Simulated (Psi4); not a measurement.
# AlCl$_{2}$F: molecular dynamics (part 1 of 2)

The run: molecular dynamics of AlCl$_{2}$F, SMILES [F][Al]([Cl])[Cl]. Method and program: PBE/def2-SVP, RKS, dispersion D4 (Psi4 1.11).

The geometry comes from this level: PBE0-D4/def2-TZVP.

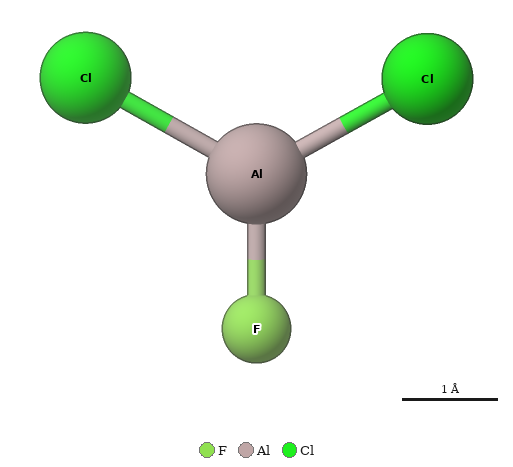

Fig. 1: The starting structure (ball-and-stick view, seen on its broad side). Sticks mark near contacts.

**Input (alcl2f_ase.py)**
```python
import numpy as np
from ase.calculators.psi4 import Psi4
from ase.io import read
from ase import units
from ase.md.velocitydistribution import MaxwellBoltzmannDistribution, Stationary
from ase.md.verlet import VelocityVerlet

atoms = read('alcl2f.xyz')
calc = Psi4(atoms=atoms, method='pbe-d4', basis='def2-SVP', memory='1600MB', num_threads=1, charge=0, multiplicity=1, label='calc', reference='rks')
atoms.calc = calc

MaxwellBoltzmannDistribution(atoms, temperature_K=1000.0, rng=np.random.default_rng(615))
Stationary(atoms)
dyn = VelocityVerlet(atoms, 0.5 * units.fs)
def show():
    ep, ek = atoms.get_potential_energy(), atoms.get_kinetic_energy()
    print(f'step {dyn.nsteps:3d}  Epot {ep:14.6f}  Ekin {ek:9.6f}  Etot {ep + ek:14.6f} eV  T {atoms.get_temperature():7.1f} K')
dyn.attach(show)
dyn.run(25)
```

**File alcl2f.xyz**
```
4
AlCl2F
F      0.087420     0.388220     1.682350
Al     0.004800     0.021530     0.093600
Cl     1.223040    -1.463690    -0.663450
Cl    -1.315270     1.053930    -1.112510
```

Run on 1 thread of Intel Xeon (Granite Rapids), 16 GiB of memory available, shared host.

Launched with:
```bash
python alcl2f_ase.py
```

**The program's output**
```
gradient() will perform analytic gradient computation.

   => Loading Basis Set <=

    Name: DEF2-SVP
    Role: ORBITAL
    Keyword: BASIS

   => PBE-D4(BJ,EEQ)ATM: Empirical Dispersion <=

        a1 =       0.385750
        a2 =       4.806885
       alp =      16.000000
        s6 =       1.000000
        s8 =       0.959481
        s9 =       1.000000
        ga =       3.000000
        gc =       2.000000
        wf =       6.000000

         ---------------------------------------------------------
                                   SCF
                              RKS Reference
                        1 Threads,   1525 MiB Core
         ---------------------------------------------------------

  ==> Geometry <==

    Molecular point group: c1
    Full point group: C1

    Geometry (in Angstrom), charge = 0, multiplicity = 1:

       Center              X                  Y                   Z               Mass
    ------------   -----------------  -----------------  -----------------  -----------------
         F           -0.030926902280     0.520467944933     1.946445021260    18.998403162730
         AL          -0.020275392746     0.015479491524     0.292008747162    26.981538530000
         CL           1.297538718737    -1.339800019034    -0.367736625690    34.968852682000
         CL          -1.265092042291     1.045088595648    -0.915067614945    34.968852682000

  Running in c1 symmetry.

  Rotational constants: A =      0.15386  B =      0.07669  C =      0.05121 [cm^-1]
  Rotational constants: A =   4612.74873  B =   2299.17894  C =   1535.25898 [MHz]
  Nuclear repulsion =  245.867960427528885

  Charge       = 0
  Multiplicity = 1
  Electrons    = 56
  Nalpha       = 28
  Nbeta        = 28

  ==> Algorithm <==

  SCF Algorithm Type is DF.
  DIIS enabled.
  MOM disabled.
  Fractional occupation disabled.
  Guess Type is SAD.
  Energy threshold   = 1.00e-08
  Density threshold  = 1.00e-08
  Integral threshold = 1.00e-12

  ==> Primary Basis <==

  Basis Set: DEF2-SVP
    Blend: DEF2-SVP
    Number of shells: 30
    Number of basis functions: 68
    Number of Cartesian functions: 72
    Spherical Harmonics?: true
    Max angular momentum: 2

  ==> DFT Potential <==

   => LibXC <=

    Version 7.1.2

   => Composite Functional: PBE-D4BJEEQATM <=

    PBE GGA Exchange-Correlation Functional

    Deriv               =              1
    GGA                 =           TRUE
    Meta                =          FALSE

    Exchange Hybrid     =          FALSE
    MP2 Hybrid          =          FALSE

   => Exchange Functionals <=

    1.0000     XC_GGA_X_PBE

   => Correlation Functionals <=

    1.0000     XC_GGA_C_PBE

   => LibXC Density Thresholds  <==

    XC_GGA_C_PBE:  1.00E-12
    XC_GGA_X_PBE:  1.00E-15

   => Molecular Quadrature <=

    Radial Scheme          =       TREUTLER
    Pruning Scheme         =           NONE
    Nuclear Scheme         =       TREUTLER

    Blocking Scheme        =         OCTREE
    BS radius alpha        =              1
    Pruning alpha          =              1
    Radial Points          =             75
    Spherical Points       =            302
    Total Points           =          86064
    Total Blocks           =            719
    Max Points             =            255
    Max Functions          =             65
    Weights Tolerance      =       1.00E-15

   => Loading Basis Set <=

    Name: (DEF2-SVP AUX)
    Role: JKFIT
    Keyword: DF_BASIS_SCF

  ==> Integral Setup <==

  DFHelper Memory: AOs need 0.018 GiB; user supplied 0.997 GiB.
  SCF_SUBTYPE=INCORE selected. In-core MEM_DF algorithm will be used.
  Using in-core AOs.

  ==> MemDFJK: Density-Fitted J/K Matrices <==

    J tasked:                   Yes
    K tasked:                    No
    wK tasked:                   No
    Memory [MiB]:              1020
    Algorithm:                 Core
    Schwarz Cutoff:           1E-12
    Mask sparsity (%):       5.8391
    Fitting Condition:        1E-10

   => Auxiliary Basis Set <=

  Basis Set: (DEF2-SVP AUX)
    Blend: DEF2-UNIVERSAL-JKFIT
    Number of shells: 139
    Number of basis functions: 461
    Number of Cartesian functions: 558
    Spherical Harmonics?: true
    Max angular momentum: 4

  Cached 100.0% of DFT collocation blocks in 0.121 [GiB].

  Minimum eigenvalue in the overlap matrix is 3.0328125662E-02.
  Reciprocal condition number of the overlap matrix is 9.1820591189E-03.
    Using symmetric orthogonalization.

  ==> Pre-Iterations <==

  SCF Guess: Superposition of Atomic Densities via on-the-fly atomic UHF (no occupation information).

   -------------------------
    Irrep   Nso     Nmo
   -------------------------
     A         68      68
   -------------------------
    Total      68      68
   -------------------------

  ==> Iterations <==

                           Total Energy        Delta E     RMS |[F,P]|

   @DF-RKS iter SAD: -1261.54724898844688   -1.26155e+03   0.00000e+00
   @DF-RKS iter   1: -1261.71008788927406   -1.62839e-01   8.03000e-03 ADIIS/DIIS
   @DF-RKS iter   2: -1261.24955907740696    4.60529e-01   1.86850e-02 ADIIS/DIIS
   @DF-RKS iter   3: -1261.80894830001057   -5.59389e-01   2.69150e-03 ADIIS/DIIS
   @DF-RKS iter   4: -1261.82523747275968   -1.62892e-02   5.56669e-04 ADIIS/DIIS
   @DF-RKS iter   5: -1261.82569724802465   -4.59775e-04   2.32835e-04 ADIIS/DIIS
   @DF-RKS iter   6: -1261.82583245426736   -1.35206e-04   5.94497e-05 DIIS
   @DF-RKS iter   7: -1261.82583990928129   -7.45501e-06   9.11783e-06 DIIS
   @DF-RKS iter   8: -1261.82584006217576   -1.52894e-07   1.04795e-06 DIIS
   @DF-RKS iter   9: -1261.82584006480101   -2.62526e-09   2.18304e-07 DIIS
   @DF-RKS iter  10: -1261.82584006491106   -1.10049e-10   8.14147e-08 DIIS
   @DF-RKS iter  11: -1261.82584006492857   -1.75078e-11   8.58646e-09 DIIS
  Energy and wave function converged.

  ==> Post-Iterations <==

   Electrons on quadrature grid:
      Ntotal   =   56.0000165355 ; deviation = 1.654e-05

    Orbital Energies [Eh]
    ---------------------

    Doubly Occupied:

       1A   -100.655736     2A   -100.649235     3A    -55.455079
       4A    -24.229240     5A     -9.193816     6A     -9.187051
       7A     -7.020522     8A     -7.015794     9A     -7.014923
      10A     -7.013805    11A     -7.009094    12A     -7.008131
      13A     -4.007863    14A     -2.617072    15A     -2.612493
      16A     -2.610949    17A     -1.010312    18A     -0.772533
      19A     -0.758728    20A     -0.423344    21A     -0.372361
      22A     -0.368540    23A     -0.343966    24A     -0.330186
      25A     -0.321172    26A     -0.319970    27A     -0.310208
      28A     -0.296819

    Virtual:

      29A     -0.073485    30A     -0.045141    31A      0.046753
      32A      0.078448    33A      0.085352    34A      0.237358
      35A      0.239359    36A      0.256461    37A      0.301329
      38A      0.368316    39A      0.408390    40A      0.409858
      41A      0.525130    42A      0.555935    43A      0.583640
      44A      0.689510    45A      0.690441    46A      0.695835
      47A      0.708684    48A      0.718624    49A      0.747255
      50A      0.765619    51A      0.765943    52A      0.853173
      53A      0.866605    54A      0.914623    55A      0.916331
      56A      0.943602    57A      1.058692    58A      1.191862
      59A      1.198582    60A      1.251956    61A      1.284238
      62A      1.320088    63A      1.643589    64A      2.997920
      65A      2.999857    66A      3.043082    67A      3.065986
      68A      3.309842

    Final Occupation by Irrep:
              A
    DOCC [    28 ]
    NA   [    28 ]
    NB   [    28 ]

  @DF-RKS Final Energy: -1261.82584006492857

   => Energetics <=

    Nuclear Repulsion Energy =            245.8679604275288852
    One-Electron Energy =               -2237.2348779560857110
    Two-Electron Energy =                 814.6699020865595458
    DFT Exchange-Correlation Energy =     -85.1248655223775899
    Empirical Dispersion Energy =          -0.0039591005535248
    VV10 Nonlocal Energy =                  0.0000000000000000
    Total Energy =                      -1261.8258400649285704

Computation Completed

Properties will be evaluated at   0.000000,   0.000000,   0.000000 [a0]

Properties computed using the SCF density matrix

 Multipole Moments:

 ------------------------------------------------------------------------------------
     Multipole            Electronic (a.u.)      Nuclear  (a.u.)        Total (a.u.)
 ------------------------------------------------------------------------------------

 L = 1.  Multiply by 2.5417464519 to convert [e a0] to [Debye]
 Dipole X            :         -0.0235930            0.0182761           -0.0053170
 Dipole Y            :         -0.0270491           -0.2355530           -0.2626022
 Dipole Z            :          0.5942582           -0.9326804           -0.3384222
 Magnitude           :                                                    0.4283897

 ------------------------------------------------------------------------------------

	total time  =          2 seconds =       0.03 minutes

         ------------------------------------------------------------
                                   SCF GRAD
         ------------------------------------------------------------

  ==> Geometry <==

    Molecular point group: c1
    Full point group: C1

    Geometry (in Angstrom), charge = 0, multiplicity = 1:

       Center              X                  Y                   Z               Mass
    ------------   -----------------  -----------------  -----------------  -----------------
         F           -0.030926902280     0.520467944933     1.946445021260    18.998403162730
         AL          -0.020275392746     0.015479491524     0.292008747162    26.981538530000
         CL           1.297538718737    -1.339800019034    -0.367736625690    34.968852682000
         CL          -1.265092042291     1.045088595648    -0.915067614945    34.968852682000

  Nuclear repulsion =  245.867960427528885

  ==> Basis Set <==

  Basis Set: DEF2-SVP
    Blend: DEF2-SVP
    Number of shells: 30
    Number of basis functions: 68
    Number of Cartesian functions: 72
    Spherical Harmonics?: true
    Max angular momentum: 2

  ==> DFJKGrad: Density-Fitted SCF Gradients <==

    Gradient:                    1
    J tasked:                  Yes
    K tasked:                   No
    wK tasked:                  No
    Integrals threads:           1
    Memory [MiB]:             1144
    Schwarz Cutoff:          1E-12
    Fitting Condition:       1E-10

   => Auxiliary Basis Set <=

  Basis Set: (DEF2-SVP AUX)
    Blend: DEF2-UNIVERSAL-JKFIT
    Number of shells: 139
    Number of basis functions: 461
    Number of Cartesian functions: 558
    Spherical Harmonics?: true
    Max angular momentum: 4

  ==> DFT Potential <==

   => LibXC <=

    Version 7.1.2

   => Composite Functional: PBE-D4BJEEQATM <=

    PBE GGA Exchange-Correlation Functional

    Deriv               =              1
    GGA                 =           TRUE
    Meta                =          FALSE

    Exchange Hybrid     =          FALSE
    MP2 Hybrid          =          FALSE

   => Exchange Functionals <=

    1.0000     XC_GGA_X_PBE

   => Correlation Functionals <=

    1.0000     XC_GGA_C_PBE

   => LibXC Density Thresholds  <==

    XC_GGA_C_PBE:  1.00E-12
    XC_GGA_X_PBE:  1.00E-15

   => Molecular Quadrature <=

    Radial Scheme          =       TREUTLER
    Pruning Scheme         =           NONE
    Nuclear Scheme         =       TREUTLER

    Blocking Scheme        =         OCTREE
    BS radius alpha        =              1
    Pruning alpha          =              1
    Radial Points          =             75
    Spherical Points       =            302
    Total Points           =          86064
    Total Blocks           =            719
    Max Points             =            255
    Max Functions          =             65
    Weights Tolerance      =       1.00E-15

  -Total Gradient:
     Atom            X                  Y                   Z
    ------   -----------------  -----------------  -----------------
       1       -0.001326124192     0.012089414465     0.028568504251
       2        0.004271274895    -0.023963249598    -0.057153636150
       3       -0.021818892453     0.024345299115     0.010317300777
       4        0.018463747261    -0.012639783620     0.018721646951

	total time  =          0 seconds =       0.00 minutes
```

The Psi4 run behind this (4 atoms in its input) needed 66 s on one thread of Intel Xeon 6975P-C (Granite Rapids). The machine was shared, so the time is rough.
